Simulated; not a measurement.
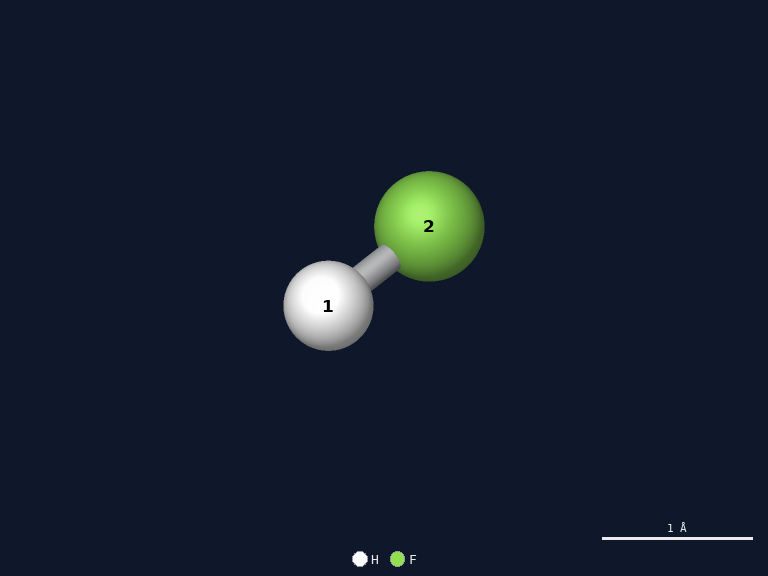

Numbered structure. Computed geometry: PBE0-D4/def2-TZVP optimisation.

Which atoms are bonded, and how long are the bonds?

```
 bond  length (Å)
H1–F2       0.920
```

The PBE0-D4/def2-TZVP relaxation behind this (2 atoms in its input) took 0.5 s of wall time on 4 threads (processor not recorded). The program was a development build.
